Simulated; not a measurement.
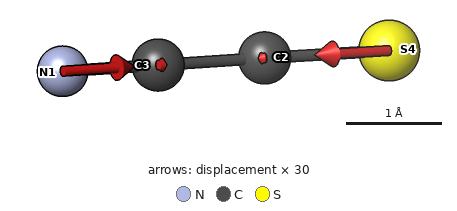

A relaxation of C2NS (multiplicity 2). The starting structure is drawn; red arrows show the displacements, magnified 30 times. The two geometries are superimposed by the best rigid fit.

The picture is a ball-and-stick view, seen at a tilt.



All numbers below come from an electronic-structure code, UKS PBE0-D4/def2-TZVP. Settings: force threshold 0.005 eV/Å; at most 200 steps.

What did the optimiser do to the structure, and how much energy did it gain?

S4 moves most after the best rigid fit: 0.032 Å. By element the largest moves are S 0.032 Å, N 0.031 Å, C 0.004 Å. Near-neighbour distances that change, for instance: C2–S4 1.566 → 1.537 Å, N1–C3 1.200 → 1.174 Å, C2–C3 1.338 → 1.331 Å. The energy falls by 5.55 kJ/mol in 4 geometry steps. The largest force component goes from 2 to 0.00076 eV/Å. Cost: 2.8 min on 2 threads of Arm Neoverse V2 (shared host).
